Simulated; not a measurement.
# BeSn: what a guessed cell relaxes into

The task: take a trial cell of BeSn to zero force and stress.

Computed with an electronic-structure code (DFT PBE, scalar-relativistic, plane waves, PAW, unless a step's input says otherwise).

1 further run of the same task is left out (it didn't finish).

### Step 1. The starting structure

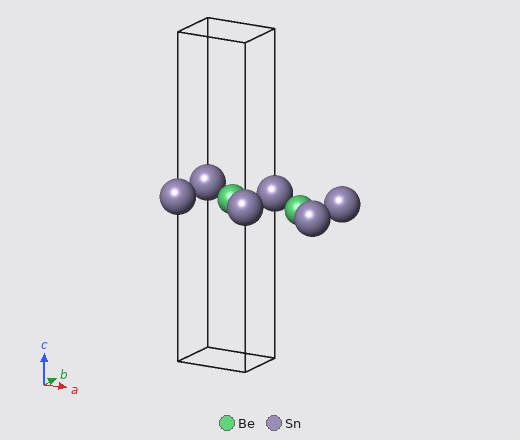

The starting structure, seen slightly off an axis (beryllium green, tin purple). 2×1×1 cells are drawn. Atoms on the faces are drawn again on the opposite ones.

Structure file:

```
Be Sn
1.0
     4.17535    0.00000    0.00000
    -2.08768    3.61596    0.00000
     0.00000    0.00000   14.00000
Be Sn
1 1
Cartesian
  2.0877 1.2053 7.0000
  0.0000 0.0000 7.0000
```

Recipe of the guess: species swapped into a sheet modelled on a layer of BeAs, with Sn on the As sites. Lengths come from tabulated atomic sizes and are only a guess.

Only a and b are periodic; c spans vacuum, so the box's volume, pressure and space group aren't properties of the sheet.

### Step 2. The guess as it stands, on a coarse mesh

input.yaml

```yaml
crystal:
  lattice:
    - [4.17534993, 0.0, 0.0]
    - [-2.08767551, 3.61595921, 0.0]
    - [0.0, 0.0, 14.0]
  atoms:
    - { symbol: Be, position: [0.66666667, 0.33333333, 0.5] }
    - { symbol: Sn, position: [0.0, 0.0, 0.5] }
  periodic: [true, true, false]
basis:
  ecutwfc: 420
kpoints:
  mp_grid: { grid: [6, 6, 1] }
hamiltonian:
  xc: pbe
scf:
  occupations: { method: gaussian, width: 0.1 }
  lower_state_search: "off"
output:
  forces: true
  stress: true
  eigenvalues: true
```

On the command line:

```sh
dft run input.yaml --threads 1 --pin off --max-ram 2048MiB --backend cpu --events-out ev --progress --plain --runs-dir out
```

What it wrote (excerpt; [...] marks lines left out):

```text
Warning: crystal.periodic: the lattice vector that does not repeat stood 0.000° off the slab's normal, 14.000 Å along it as the deck builds it. The run solves the slab on a vector along the normal, 23.800 Å long, with every atom where it was (on the deck's vector they left 14.00 Å outside [...]
Warning: the atoms were moved onto the symmetric positions of the space group found under crystal.symmetry.tolerance 1.0e-5 (fractional; no operation is sought that the atoms, as they stand in a round, miss by more than twice it, and no atom is moved by as much as it), and the run uses [...]
Warning: RAYON_NUM_THREADS=1 ignored (pool sized by the plan → 1); use --threads N
[...]
Pseudopotentials: kind: paw
Pseudopotential: Be, paw, valence charge 2, recommended cutoff 420 eV (normal), Be.paw
Pseudopotential: Sn, paw, valence charge 14, recommended cutoff 420 eV (normal), Sn.paw
Functional definition: PBE
[...]
Crystal: 2 atoms, lattice volume = 359.330 Å³
Basis set: ecut = 420 eV, 6913 PW (Γ), exchange–correlation on 60×60×320 points (8 copies of the dense FFT grid, shifted against one another)
Bands: 12, of which v1, the nominal top of the filled ones, is band 8 counted from 1 (7 counted from 0)
Symmetry: 12 space group operations
Space group: P-6m2 (ITA 187), of the structure as read, at distance tolerance 7.1e-5 Å
k-points: 7 of 36 (time reversal used)
[...]
SCF iter   1: F=—  HF=-6114.645157 eV  |F-HF|=—  |Δ(HF+E_count)|=         —  Δρ=1.15e-3  dr2=1.54e-2  ethr=1.77e-3  ⟨swp⟩=11.9  Hψ=837  notcnv=0
[...]
SCF iter   7: F=-6114.644676 eV  HF=-6114.644675 eV  |F-HF|=1.24e-8  |Δ(HF+E_count)|=   6.45e-8  Δρ=6.99e-7  dr2=2.95e-9  ethr=6.25e-10  ⟨swp⟩=12.3  Hψ=567  notcnv=0
[...]
SCF converged after 7 iterations
Free energy (F): -6114.644676 eV
[...]
E sigma→0 (E₀):  -6114.638805 eV
Entropy (-TS):   -0.011742 eV (-5.871 meV/atom)
Fermi energy:    -4.549983 eV
[...]
--- Forces (eV/Å), atoms counted from 1 ---
  atom   1  Be     0.00000000    -0.00000000     0.00000000
  atom   2  Sn    -0.00000000    -0.00000000     0.00000000
[...]
--- 2D stress c σ (N/m, compression-positive) ---
        0.076998       0.000000       0.000000
        0.000000       0.076998       0.000000
        0.000000       0.000000       0.000000
  P = ½ c Tr σ = 0.0770 N/m
--- Band table (eV; the first three rows and the last of 7) ---
  k-point 0: bands = ["-25.3939", "-25.3035", "-25.3035", "-25.1833", "-25.1833", "-12.3342", "-5.6219", "-3.1378", "-3.1378", "-0.9132 (-0.9142°)", "-0.1770", "0.3054"]
[...]
  ° read free of the cell's end (the report's vacuum.weakly_bound_levels)
```

Run time: 3 s. Hardware: 1 thread of Arm Neoverse V2, shared host; peak memory 0.41 GiB.

Read-out: largest force 0.00 eV/Å, gap on this mesh none (metal). A guess like this is first relaxed loosely on the coarse mesh.

### Step 3. Rough relaxation on the coarse mesh

Edit input.yaml of step 2 so:

```diff
@@ -22 +22,6 @@
   eigenvalues: true
+relax:
+  adjacent_minimum: "off"
+  f_tol: 0.04
+  max_steps: 70
+  cell: { stress_2d_tol: 0.16 }
```

On the command line:

```sh
dft run input.yaml --threads 1 --pin off --max-ram 2048MiB --backend cpu --events-out ev --progress --plain --runs-dir out
```

What it wrote (excerpt; [...] marks lines left out):

```text
Warning: crystal.periodic: the lattice vector that does not repeat stood 0.000° off the slab's normal, 14.000 Å along it as the deck builds it. The run solves the slab on a vector along the normal, 23.800 Å long, with every atom where it was (on the deck's vector they left 14.00 Å outside [...]
Warning: the atoms were moved onto the symmetric positions of the space group found under crystal.symmetry.tolerance 1.0e-5 (fractional; no operation is sought that the atoms, as they stand in a round, miss by more than twice it, and no atom is moved by as much as it), and the run uses [...]
Warning: RAYON_NUM_THREADS=1 ignored (pool sized by the plan → 1); use --threads N
[...]
[... 4 set-up lines as earlier in the session ...]
[...]
Crystal: 2 atoms, lattice volume = 359.330 Å³
Basis set: ecut = 420 eV, 6913 PW (Γ), exchange–correlation on 60×60×320 points (8 copies of the dense FFT grid, shifted against one another)
[...]
Free energy (F): -6114.644676 eV
[...]
E sigma→0 (E₀):  -6114.638805 eV
Entropy (-TS):   -0.011741 eV (-5.871 meV/atom)
Fermi energy:    -4.550019 eV
[...]
--- Forces (eV/Å), atoms counted from 1 ---
  atom   1  Be     0.00000000    -0.00000000     0.00000000
  atom   2  Sn    -0.00000000     0.00000000     0.00000000
[...]
--- 2D stress c σ (N/m, compression-positive) ---
        0.077005       0.000000       0.000000
        0.000000       0.077005       0.000000
        0.000000       0.000000       0.000000
  P = ½ c Tr σ = 0.0770 N/m
--- Band table (eV; the first three rows and the last of 7) ---
  k-point 0: bands = ["-25.3940", "-25.3036", "-25.3036", "-25.1833", "-25.1833", "-12.3342", "-5.6220", "-3.1378", "-3.1378", "-0.9132 (-0.9143°)", "-0.1771", "0.3053"]
[...]
  ° read free of the cell's end (the report's vacuum.weakly_bound_levels)
--- Relaxed structure (1 steps of the walk, 1 accepted, 1 SCFs on fresh bases) ---
  F+E_penalty+E_count = -6114.64467551 eV   max|allowed force component| = 1.295e-16 eV/Å   (the final SCF, on the basis selected at the relaxed cell)
  cell:  # Å, volume = 359.3299 Å³
    - [4.1753499882722185, 3.1465589658722987e-7, 0.0]
    - [-2.087675266636109, 3.6159590022068513, 0.0]
    - [0.0, 0.0, 23.8]
  atoms:
    - { symbol: Be, position: [0.6666666666666665, 0.3333333333333333, 0.29411764705882354] }
    - { symbol: Sn, position: [1.8503717008154222e-17, -1.8503717008154225e-17, 0.29411764705882354] }
```

Run time: 8.1 s. Hardware: 1 thread of Arm Neoverse V2, shared host; peak memory 0.44 GiB.

Step by step:

```tsv
step	energy from step 1 (eV/cell)	largest force component (eV/Å)	area (Å²)
1	0.0000	0.0000	15.098
2	0.0000	0.0000	15.098
```

Step 1 is the start. The plane-wave basis is chosen anew at step 2, where the geometry repeats and the energy can jump. The program itself set the box along c to 23.8 Å, to cut off the images.

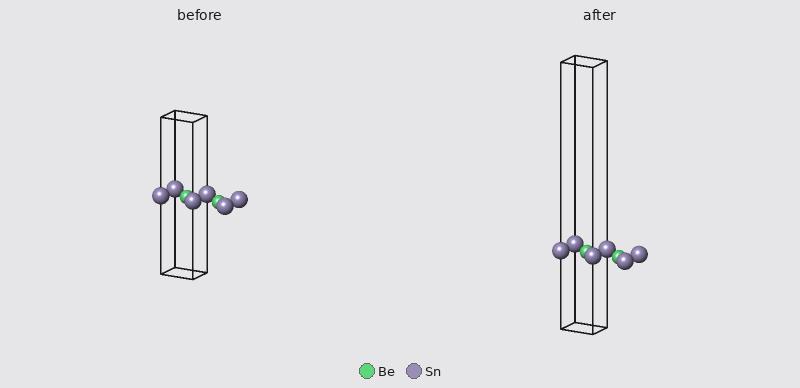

The sheet before (left) and after (right) the relaxation, at one scale.

```tsv
	before	after
a (Å)	4.175	4.175
b (Å)	4.175	4.175
γ (°)	120.0	120.0
area (Å²/atom)	7.55	7.55
thickness between outermost nuclei (Å)	0.00	0.00
shortest distance (Å)	2.411	2.411
layer group	p-6m2 (No. 78)	p-6m2 (No. 78)
```

### Step 4. Relaxation on the finer mesh

The end of the coarse run is the new start.

input.yaml

```yaml
crystal:
  lattice:
    - [4.1753499883, 3.147e-07, 0.0]
    - [-2.0876752666, 3.6159590022, 0.0]
    - [0.0, 0.0, 23.8]
  atoms:
    - { symbol: Be, position: [0.6666666667, 0.3333333333, 0.2941176471] }
    - { symbol: Sn, position: [0.0, 0.0, 0.2941176471] }
  periodic: [true, true, false]
basis:
  ecutwfc: 420
kpoints:
  mp_grid: { grid: [18, 18, 1] }
hamiltonian:
  xc: pbe
scf:
  occupations: { method: gaussian, width: 0.1 }
output:
  forces: true
  stress: true
  eigenvalues: true
  write_density: true
  write_potential: true
  elf: true
  volumetric_format: npy
relax:
  adjacent_minimum: "off"
  f_tol: 0.01
  max_steps: 80
  cell: { stress_2d_tol: 0.02 }
```

On the command line:

```sh
dft run input.yaml --threads 1 --pin off --max-ram 2048MiB --backend cpu --events-out ev --progress --plain --runs-dir out
```

What it wrote (excerpt; [...] marks lines left out):

```text
Warning: RAYON_NUM_THREADS=1 ignored (pool sized by the plan → 1); use --threads N
[...]
[... 4 set-up lines as earlier in the session ...]
[...]
Crystal: 2 atoms, lattice volume = 359.330 Å³
Basis set: ecut = 420 eV, 6913 PW (Γ), exchange–correlation on 60×60×320 points (8 copies of the dense FFT grid, shifted against one another)
Bands: 12, of which v1, the nominal top of the filled ones, is band 8 counted from 1 (7 counted from 0)
[... 2 set-up lines as earlier in the session ...]
k-points: 37 of 324 (time reversal used)
[...]
--- 2D stress c σ (N/m, compression-positive) ---
        0.002362      -0.000000       0.000000
       -0.000000       0.002362       0.000000
        0.000000       0.000000       0.000000
  P = ½ c Tr σ = 0.0024 N/m
--- Band table (eV; the first three rows and the last of 37) ---
  k-point 0: bands = ["-25.4349", "-25.3452", "-25.3452", "-25.2341", "-25.2341", "-12.4069", "-5.6760", "-3.1548", "-3.1548", "-0.9246 (-0.9256°)", "-0.1828", "0.3725"]
[...]
  ° read free of the cell's end (the report's vacuum.weakly_bound_levels)
--- Relaxed structure (3 steps of the walk, 3 accepted, 1 SCFs on fresh bases) ---
  F+E_penalty+E_count = -6114.68621108 eV   max|allowed force component| = 1.758e-16 eV/Å   (the final SCF, on the basis selected at the relaxed cell)
  cell:  # Å, volume = 356.2361 Å³
    - [4.15733617374874, 3.13291582494307e-7, 0.0]
    - [-2.078668358192839, 3.6003585818926136, 0.0]
    - [0.0, 0.0, 23.8]
  atoms:
    - { symbol: Be, position: [0.6666666666666665, 0.3333333333333333, 0.2941176471] }
    - { symbol: Sn, position: [-3.7007434155248937e-17, 3.550690889254109e-35, 0.2941176471] }
```

Wall time 74 s (1 thread of Arm Neoverse V2, shared host); peak memory 0.57 GiB.

Relaxation path:

```tsv
step	energy from step 1 (eV/cell)	largest force component (eV/Å)	area (Å²)
1	0.0000	0.0000	15.098
2	-0.0007	0.0000	15.022
3	-0.0009	0.0000	14.968
4	-0.0009	0.0000	14.968
```

Step 1 is the start. The plane-wave basis is chosen anew at step 4, where the geometry repeats and the energy can jump.

```tsv
	before	after
a (Å)	4.175	4.157
b (Å)	4.175	4.157
γ (°)	120.0	120.0
area (Å²/atom)	7.55	7.48
thickness between outermost nuclei (Å)	0.00	0.00
shortest distance (Å)	2.411	2.400
layer group	p-6m2 (No. 78)	p-6m2 (No. 78)
```

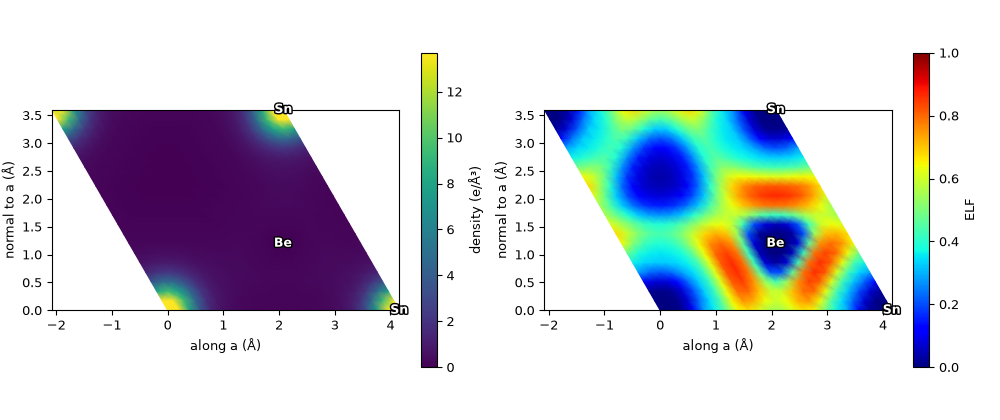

Density (left) and ELF (right) in a lattice plane of the grid's cell (edges 4.16 and 4.16 Å, at 0.294 of the third edge), which holds Be and Sn. Only atoms in the plane are labelled; the density scale stops at 13.69 e/Å³. Both are smooth fields of the valence electrons: close to the nuclei they are not physical.

Outside the cores ELF peaks at 0.87 on the Be–Sn line, 0.9 Å from Be.

### Step 5. What came out

```
                              quantity                                 value
symmetry at the end (tolerance 0.05 Å)            layer group p-6m2 (No. 78)
                          relaxed cell  a = 4.157 Å, b = 4.157 Å, γ = 120.0°
                                  area                          7.48 Å²/atom
    thickness between outermost nuclei                                0.00 Å
     energy over the elements, grey Sn                         +1.15 eV/atom
                       gap on the mesh                          none (metal)
```

The layer group p-6m2 (No. 78) is kept, and the area per atom shrinks by 0.9 % from the first guess. The formation energy is positive, so the separate elements lie lower. No finished test with a distortion of lower symmetry is shown, so the end may be a saddle point.
